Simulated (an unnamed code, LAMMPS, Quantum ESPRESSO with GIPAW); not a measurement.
# 29Si and 11B NMR of a model of borosilicate glass, part 3 of 3

LAMMPS, the unnamed code and Quantum ESPRESSO with GIPAW; PBE.

So far. Step 3 (Electric field gradients): The largest coupling is 6.7 MHz, on O22 (bridging Si-O-Si).

**5. Magnetic response**

Level of this step: DFT, PBE, plane-wave PAW (pslibrary 1.0.0 recipes), scalar-relativistic, GIPAW shieldings (Quantum ESPRESSO with GIPAW).

A weak, long-wave magnetic field induces currents, and the field that they make at each nucleus is its shielding.

File nmr.in:

```
&inputgipaw
  job = 'nmr'
  prefix = 'x'
  tmp_dir = './tmp/'
  restart_mode = 'from_scratch'
  verbosity = 'low'
  q_gipaw = 0.01
  spline_ps = .true.
  conv_threshold = 1.0d-12
  use_nmr_macroscopic_shape = .false.
  pawproj(1) = .true.
  pawproj(2) = .true.
  pawproj(3) = .true.
  pawproj(4) = .true.
/
```

Started as:

```sh
> mpirun -np 4 gipaw.x -in nmr.in > nmr.out
```

What it wrote:

```text
[banner, memory and clock lines left out]
[a note of our patched build left out]

     Parallelizing q-star over 1 images

     IMPORTANT: XC functional enforced from input :
     Exchange-correlation= PBE
                           (   1   4   3   4   0   0   0)
     Any further DFT definition will be discarded
     Please, verify this is what you really want

     Check: negative core charge=   -0.000003

     negative rho (up, down):  7.786E-05 0.000E+00
[...]
alpha_pv=     86.1019 eV

     spline_ps is .false., expect some extrapolation errors

     q-space interpolation up to    60.00 Rydberg

     GIPAW job: nmr
     NMR macroscopic correction: no
[...]
Computing the magnetic susceptibility     isolve=0    ethr=  0.1000E-11
     Starting from scratch
     k-point #    1 of     4      pool #  1
[...]
End of magnetic susceptibility calculation

     f-sum rule (1st term):
          -137.2536         -0.0005         -0.0041
            -0.0005       -137.2161         -0.0090
            -0.0042         -0.0097       -137.2365

     f-sum rule (2nd term):
            -3.0035          0.0021          0.0041
             0.0022         -3.0574          0.0080
             0.0040          0.0084         -3.0354

     f-sum rule (should be  -140.2825):
          -140.2571          0.0016         -0.0000
             0.0017       -140.2735         -0.0011
            -0.0002         -0.0014       -140.2719

[... susceptibilities left out ...]
     Contributions to the NMR chemical shifts: -------------------------------

     Macroscopic shape contribution in ppm:                    0.00
             0.0000          0.0000          0.0000
             0.0000          0.0000          0.0000
             0.0000          0.0000          0.0000

     Core contribution in ppm:

     Atom  1  Si  pos: (  0.466339  0.121973  0.404034)  core sigma:         837.79
     Atom  2  Si  pos: (  0.040633  0.147438  0.473841)  core sigma:         837.79
     Atom  3  Si  pos: (  0.498457  0.159582  0.833457)  core sigma:         837.79
     Atom  4  Si  pos: (  0.951309  0.552111  0.255144)  core sigma:         837.79
     Atom  5  Si  pos: (  0.803721  0.954184  0.260933)  core sigma:         837.79
     Atom  6  Si  pos: (  0.583802  0.435126  0.112877)  core sigma:         837.79
     Atom  7  Si  pos: (  0.833987  0.949775  0.869485)  core sigma:         837.79
     Atom  8  B   pos: (  0.136073  0.001925  0.828142)  core sigma:         165.26
     Atom  9  B   pos: (  0.307839  0.622993  0.312769)  core sigma:         165.26
     Atom 10  Li  pos: (  0.551316  0.747791  0.570263)  core sigma:           0.00
     Atom 11  Li  pos: (  1.031110  0.749672  0.602979)  core sigma:           0.00
     Atom 12  O   pos: (  0.593389  1.005867  0.347651)  core sigma:         271.07
     Atom 13  O   pos: (  0.954201  0.394350  0.425606)  core sigma:         271.07
     Atom 14  O   pos: (  0.502960  0.218591  0.610233)  core sigma:         271.07
     Atom 15  O   pos: (  0.807129  0.938364  0.035258)  core sigma:         271.07
     Atom 16  O   pos: (  0.282301  0.691239  0.485572)  core sigma:         271.07
[...]
Atom 29  O   pos: (  0.566822  0.241037  0.237423)  core sigma:         271.07

     Bare contribution in ppm:

     Atom  1  Si  pos: (  0.466339  0.121973  0.404034)  bare sigma:         -25.74
[...]
Atom  2  Si  pos: (  0.040633  0.147438  0.473841)  bare sigma:         -25.27
[...]
Atom  3  Si  pos: (  0.498457  0.159582  0.833457)  bare sigma:         -26.04
[...]
Atom  4  Si  pos: (  0.951309  0.552111  0.255144)  bare sigma:         -26.51
[...]
Atom  5  Si  pos: (  0.803721  0.954184  0.260933)  bare sigma:         -25.29
[...]
Atom  6  Si  pos: (  0.583802  0.435126  0.112877)  bare sigma:         -25.92
[...]
Atom  5  Si  pos: (  0.803721  0.954184  0.260933)  Total sigma:         435.52
[...]
Si      5    anisotropy:    -21.87    eta:    0.9132
[...]
Atom  6  Si  pos: (  0.583802  0.435126  0.112877)  Total sigma:         420.71
[...]
Si      6    anisotropy:    -39.61    eta:    0.5164
[...]
Atom  7  Si  pos: (  0.833987  0.949775  0.869485)  Total sigma:         422.19
[...]
Si      7    anisotropy:    128.38    eta:    0.1431
[...]
Atom  8  B   pos: (  0.136073  0.001925  0.828142)  Total sigma:          74.95
[...]
B       8    anisotropy:     12.20    eta:    0.6089
[...]
Atom  9  B   pos: (  0.307839  0.622993  0.312769)  Total sigma:          71.12
[...]
B       9    anisotropy:     49.50    eta:    0.8683
[...]
Atom 10  Li  pos: (  0.551316  0.747791  0.570263)  Total sigma:          83.14
[...]
Li     10    anisotropy:     17.10    eta:    0.0737
[...]
Atom 11  Li  pos: (  1.031110  0.749672  0.602979)  Total sigma:          82.72
[...]
Li     11    anisotropy:     14.63    eta:    0.3604
[...]
Atom 12  O   pos: (  0.593389  1.005867  0.347651)  Total sigma:         199.65
[...]
O      12    anisotropy:     56.59    eta:    0.4120
[...]
Atom 13  O   pos: (  0.954201  0.394350  0.425606)  Total sigma:         209.44
[...]
O      13    anisotropy:     71.16    eta:    0.1273
[...]
Atom 14  O   pos: (  0.502960  0.218591  0.610233)  Total sigma:         203.16
[...]
O      14    anisotropy:     69.34    eta:    0.2319
[...]
Atom 15  O   pos: (  0.807129  0.938364  0.035258)  Total sigma:         211.68
[...]
O      15    anisotropy:     94.63    eta:    0.0710
[...]
Atom 16  O   pos: (  0.282301  0.691239  0.485572)  Total sigma:         155.43
[...]
O      16    anisotropy:    164.57    eta:    0.9993
[...]
Atom 17  O   pos: (  0.066710  0.957581  0.853889)  Total sigma:         173.32
[...]
O      17    anisotropy:   -103.85    eta:    0.2413
[...]
Atom 18  O   pos: (  0.809823  0.481874  0.088643)  Total sigma:         203.15
[...]
O      18    anisotropy:     52.74    eta:    0.3832
[...]
Atom 19  O   pos: (  0.165589  0.553876  0.189516)  Total sigma:         173.69
[...]
O      19    anisotropy:    -66.73    eta:    0.2919
[...]
Atom 20  O   pos: (  0.868403  0.748973  0.349441)  Total sigma:         195.64
[...]
O      20    anisotropy:     57.84    eta:    0.4669
[...]
Atom 21  O   pos: (  0.062944  0.130374  0.700877)  Total sigma:         182.89
[...]
O      21    anisotropy:   -100.20    eta:    0.5869
[...]
Atom 22  O   pos: (  0.906485  0.016945  0.389959)  Total sigma:         208.54
[...]
O      22    anisotropy:     88.48    eta:    0.1146
[...]
Atom 23  O   pos: (  0.692292  0.055444  0.890528)  Total sigma:         200.46
[...]
O      23    anisotropy:     76.15    eta:    0.1582
[...]
Atom 24  O   pos: (  0.241067  0.115815  0.365745)  Total sigma:         203.06
[...]
O      24    anisotropy:     71.77    eta:    0.0544
[...]
Atom 25  O   pos: (  0.322998  0.014318  0.879055)  Total sigma:         169.52
[...]
O      25    anisotropy:    -97.66    eta:    0.1561
[...]
Atom 26  O   pos: (  0.490625  0.607014  0.233292)  Total sigma:         177.69
[...]
O      26    anisotropy:    -77.55    eta:    0.7292
[...]
Atom 27  O   pos: (  0.483943  0.351706  0.960950)  Total sigma:         210.00
[...]
O      27    anisotropy:     62.86    eta:    0.2905
[...]
Atom 28  O   pos: (  0.776774  0.793075  0.721138)  Total sigma:         206.48
[...]
O      28    anisotropy:     60.15    eta:    0.4927
[...]
Atom 29  O   pos: (  0.566822  0.241037  0.237423)  Total sigma:         201.67
[...]
O      29    anisotropy:     79.57    eta:    0.1261
[...]
```

This build of gipaw.x prints that it isn't audited and that its numbers are no references by themselves.

The f-sum rule, a check on cutoff and mesh, is missed by at most 0.025 electrons on its diagonal, or 8.8e-4 an atom.

**6. Sites, surroundings and shifts**

To read the numbers as a spectroscopist would, each atom is sorted by its first and second neighbours.

Reference lines, from the same functional and files: 29Si: δ = (307.6 − σ) / 1.246, zero at TMS, fitted to 11 measured sites in Al2Si2O5(OH)4, Al2SiO5, BaSiO3, Li2Si2O5, LiAlSi2O6, Mg3Si4O10(OH)2, Na2Si2O5, SiO2 and SrLi2SiO4 and others, with a scatter of 1.4 ppm (standard error over the points kept); 11B: δ = (94.1 − σ) / 0.982, zero at BF3·OEt2, fitted to 4 measured sites in BN, Ca(BH4)2, CaB2Si2O8 and Na2Al2B2O7, with a scatter of 0.19 ppm (standard error over the points kept); 7Li: δ = (88.02 − σ), zero at aqueous Li+, fitted to 7 measured sites in Li2CO3, Li2O, Li2S, Li2Si2O5, Li3PO4, LiF and SrLi2SiO4, with a scatter of 0.56 ppm (standard error over the points kept); 17O: δ = (263.5 − σ) / 1.182, zero at liquid water, fitted to 7 measured sites in Al2O3, Li2SO4·H2O, MgO, Na2Si2O5 and SiO2, with a scatter of 5.0 ppm (standard error over the points kept). Those crystals were relaxed in atoms and cell by the unnamed code on the PAW set used for this model (soft_1). The σ that goes into the lines is σ_iso plus the shape term of a spherical sample, 6.7 ppm here. The silicon line rests on four-coordinate oxides alone. NaBH4 (an ordered model of a disordered phase, 8 ppm off the line) was left out of the boron fit. Of the shifts, some of 29Si (fitted from -108.5 to -68 ppm) and all of 7Li (fitted from -0.65 to 2.8 ppm) lie beyond the fitted range, where the error can exceed the scatter.

The shieldings hold no macroscopic shape term. Neighbours count within bond cut-offs, each next neighbour once, also across a shared edge; Qn counts bridges to any network cation, and angles are those at anions between two network cations; modifiers count anions within a fixed reach (Li 2.6, Na and Ca 3.0, Sr 3.2, Ba 3.4, K 3.45 Å to O), and bonds to H stay out of an anion's mean; (×n) marks like atoms. Qn is a tetrahedron with n bridging anions; a number in brackets is a coordination number. C_Q is for 11B, 7Li and 17O.

| atom | surroundings | further | mean bond (Å) | bridge angle (°) | σ_iso (ppm) | span (ppm) | δ_iso (ppm) | C_Q (MHz) | η_Q |
| --- | --- | --- | --- | --- | --- | --- | --- | --- | --- |
| Si1 | Q4 | next 4 Si | 1.631 | 139 | 426.4 | 9.0 | -100.7 | - | - |
| Si2 | Q4 | next 1 B, 3 Si | 1.625 | 149 | 439.6 | 20.6 | -111.3 | - | - |
| Si3 | Q4 | next 1 B, 3 Si | 1.633 | 137 | 423.0 | 20.4 | -97.9 | - | - |
| Si4 | Q4 | next 1 B, 3 Si | 1.637 | 130 | 413.2 | 55.9 | -90.1 | - | - |
| Si5 | Q4 | next 4 Si | 1.631 | 149 | 435.5 | 28.5 | -108.0 | - | - |
| Si6 | Q4 | next 1 B, 3 Si | 1.637 | 133 | 420.7 | 46.4 | -96.1 | - | - |
| Si7 | Q3 | next 1 B, 2 Si | 1.637 | 147 | 422.2 | 134.5 | -97.3 | - | - |
| B8 | B[3] | next 3 Si | 1.376 | 136 | 74.9 | 14.7 | 12.7 | 2.48 | 0.19 |
| B9 | B[3] | next 2 Si | 1.389 | 126 | 71.1 | 63.8 | 16.6 | 2.22 | 0.72 |
| Li10 | Li[3] | - | 2.141 | - | 83.14 | 17.5 | -1.78 | 0.465 | 0.21 |
| Li11 | Li[4] | - | 2.150 | - | 82.72 | 16.4 | -1.36 | 0.458 | 0.31 |
| O12 | bridging Si-O-Si | near 1 Li | 1.653 | 124 | 199.7 | 64.4 | 48.4 | -5.53 | 0.57 |
| O13 | bridging Si-O-Si | - | 1.640 | 139 | 209.4 | 74.2 | 40.1 | -6.04 | 0.30 |
| O14 | bridging Si-O-Si | - | 1.636 | 139 | 203.2 | 74.7 | 45.4 | -5.94 | 0.34 |
| O15 | bridging Si-O-Si | - | 1.624 | 160 | 211.7 | 96.9 | 38.2 | -6.59 | 0.04 |
| O16 | non-bridging B-O | near 2 Li | 1.329 | - | 155.4 | 219.4 | 85.8 | 3.44 | 0.58 |
| O17 | bridging B-O-Si | near 1 Li | 1.526 | 136 | 173.3 | 112.2 | 70.7 | -5.88 | 0.58 |
| O18 | bridging Si-O-Si | - | 1.636 | 126 | 203.2 | 59.5 | 45.4 | -5.53 | 0.49 |
| O19 | bridging B-O-Si | - | 1.521 | 122 | 173.7 | 73.2 | 70.4 | -5.58 | 0.17 |
| O20 | bridging Si-O-Si | near 1 Li | 1.652 | 134 | 195.6 | 66.8 | 51.8 | -5.92 | 0.30 |
| O21 | bridging B-O-Si | - | 1.502 | 137 | 182.9 | 119.8 | 62.6 | -6.46 | 0.74 |
| O22 | bridging Si-O-Si | - | 1.616 | 178 | 208.5 | 91.9 | 40.9 | -6.75 | 0.11 |
| O23 | bridging Si-O-Si | - | 1.625 | 145 | 200.5 | 80.2 | 47.7 | -5.96 | 0.22 |
| O24 | bridging Si-O-Si | - | 1.625 | 141 | 203.1 | 73.1 | 45.5 | -5.88 | 0.18 |
| O25 | bridging B-O-Si | - | 1.511 | 136 | 169.5 | 102.7 | 73.9 | -5.94 | 0.36 |
| O26 | bridging B-O-Si | - | 1.523 | 130 | 177.7 | 96.4 | 67.0 | -5.84 | 0.39 |
| O27 | bridging Si-O-Si | - | 1.636 | 127 | 210.0 | 68.9 | 39.6 | -5.71 | 0.39 |
| O28 | non-bridging Si-O | near 2 Li | 1.582 | - | 206.5 | 70.0 | 42.6 | -2.85 | 0.51 |
| O29 | bridging Si-O-Si | - | 1.628 | 150 | 201.7 | 82.9 | 46.7 | -6.28 | 0.14 |

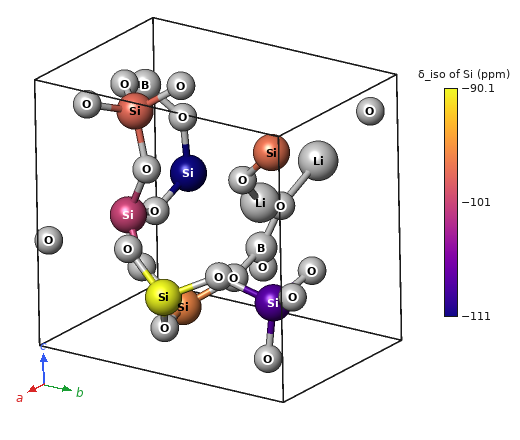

The Si atoms coloured by δ_iso. Bonds to atoms that aren't drawn are left out. Some periodic images of atoms are drawn too.

Gathered by surroundings (P_Q = |C_Q| (1 + η²/3)^½):

```csv
nucleus,surroundings,atoms,scale,mean (ppm),range (ppm),mean P_Q (MHz)
29Si,Q3,1,δ_iso,-97.3,-,-
29Si,Q4,6,δ_iso,-100.7,-111.3 to -90.1,-
11B,B[3],2,δ_iso,14.7,12.7 to 16.6,2.45
7Li,Li[4],1,δ_iso,-1.36,-,0.466
7Li,Li[3],1,δ_iso,-1.78,-,0.469
17O,non-bridging B-O,1,δ_iso,85.8,-,3.63
17O,bridging B-O-Si,5,δ_iso,68.9,62.6 to 73.9,6.17
17O,bridging Si-O-Si,11,δ_iso,44.5,38.2 to 51.8,6.11
17O,non-bridging Si-O,1,δ_iso,42.6,-,2.97
```

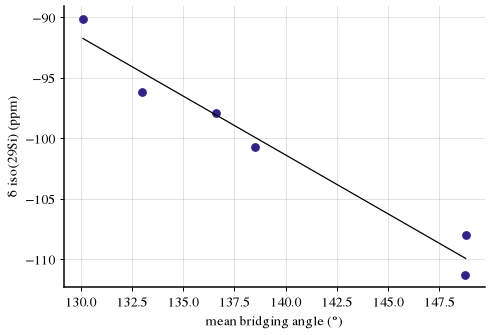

δ_iso of the Q4 sites against their mean bridging angle, with a straight-line fit.

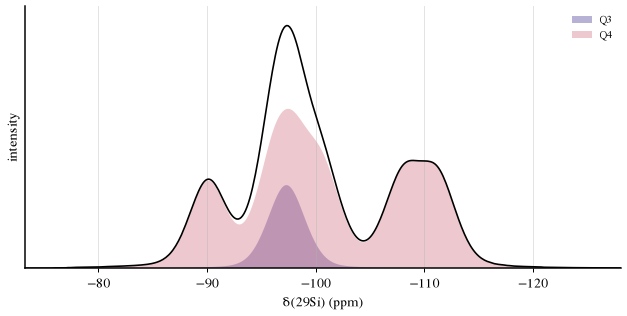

Simulated spectrum: 29Si MAS at 25 kHz, 9.4 T (79.6 MHz), lines broadened by 4 ppm; rigid lattice, with dipolar and J couplings left out. Well-separated maxima, weaker and overlapping ones left out (ppm: height): -90.1: 0.37, -97.3: 1.00, -109.0: 0.44.

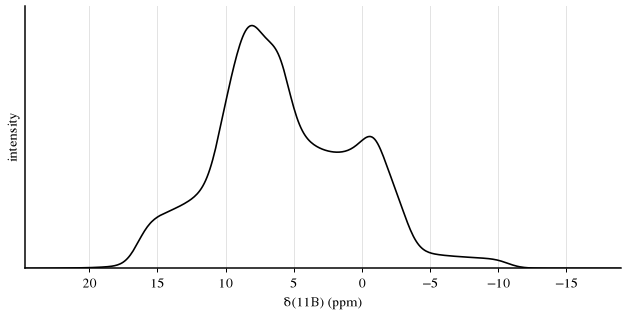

Simulated spectrum: 11B fast MAS, 9.4 T (128.4 MHz), central transition to second order, lines broadened by 1.8 ppm; rigid lattice, with dipolar and J couplings and satellite transitions left out. Well-separated maxima, weaker and overlapping ones left out (ppm: height): 8.0: 1.00, -0.5: 0.54.

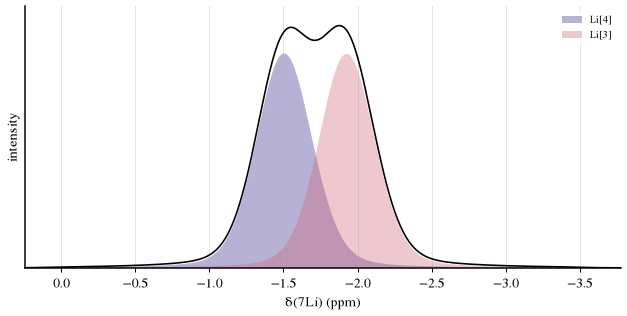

Simulated spectrum: 7Li fast MAS, 11.7 T (193.6 MHz), central transition to second order, lines broadened by 0.4 ppm; rigid lattice, with dipolar and J couplings and satellite transitions left out. Well-separated maxima, weaker and overlapping ones left out (ppm: height): -1.55: 0.99, -1.88: 1.00.

**7. Result**

One setting is changed on the same model to see how far the values hang on it.

Mean and r.m.s. change of σ_iso (ppm) by element against the run above.

```csv
run,Si mean,Si r.m.s.,B mean,B r.m.s.,Li mean,Li r.m.s.,O mean,O r.m.s.
"one k-point, (¼, ¼, ¼)",-0.5,1.8,-0.1,0.2,+0.0,0.0,-0.2,2.5
```

**8. What came out**

```yaml
non_bridging_anions_per_network_cation: 0.22
share_of_four_coordinate_boron: 0 of 2
29si_in_q3: 1 atom, mean δ_iso -97.3 ppm
29si_in_q4: 6 atoms, mean δ_iso -100.7 ppm
11b_b_with_3_neighbours: 2 atoms, mean δ_iso 14.7 ppm, mean P_Q 2.45 MHz
7li_li_with_4_neighbours: 1 atom, mean δ_iso -1.36 ppm, mean P_Q 0.47 MHz
7li_li_with_3_neighbours: 1 atom, mean δ_iso -1.78 ppm, mean P_Q 0.47 MHz
17o_non_bridging_b_o: 1 atom, mean δ_iso 85.8 ppm, mean P_Q 3.63 MHz
17o_bridging_b_o_si: 5 atoms, mean δ_iso 68.9 ppm, mean P_Q 6.17 MHz
17o_bridging_si_o_si: 11 atoms, mean δ_iso 44.5 ppm, mean P_Q 6.11 MHz
17o_non_bridging_si_o: 1 atom, mean δ_iso 42.6 ppm, mean P_Q 2.97 MHz
```

The 29 atoms fall into 9 classes of surroundings; 29Si covers δ_iso -111.3 to -90.1 ppm over Q3 and Q4. The mean 29Si shift falls with the number of bridging anions, by 3 ppm per bridge from Q3 to Q4, the order on which Qn assignments rest, though the sites also differ in their next neighbours, which move the shift too. Non-bridging oxygens have smaller couplings than bridging ones (mean P_Q 3.3 against 6.1 MHz), as their bonds to the modifiers are more ionic. Over the 6 sites of class Q4, δ_iso falls with the mean bridging angle, by 0.97 ppm for each degree (correlation -0.98; few points, so a rough guide). The cell grew by 0.8 % in volume. With one k-point, (¼, ¼, ¼) the shieldings of O move most, by 2.5 ppm r.m.s. A cell this small, quenched at 100 K/ps, samples local units but gives no reliable shares of them. Strain and the lack of motion tend to raise the couplings of tetrahedral and modifier sites above measured ones. In tests on four oxide crystals this set-up gave field gradients 4 to 9 % above those of a second PAW code at oxygen, and 6 % below at Al in corundum. The k mesh (2×2×2, shifted) is coarse and was not converged for this cell.

[Banner, clock, file and message-heading lines were taken out of the pw.x and gipaw.x logs.]

[Logs are printed without paths, hosts, clocks, repeated set-up lines and the standing remarks that a program may print on its own settings, such as how far it seeks lower states.]

[Hosts, paths, dates, database ids (printed as entryN), source tags and the programs' standing remarks are cut or masked in the printed files.]

[Where a shifted k mesh is named, it is that of the shielding runs; field gradients and relaxations by the unnamed code can have run on the unshifted mesh.]

[This study's Quantum ESPRESSO runs used a patched development version (8.0dev).]
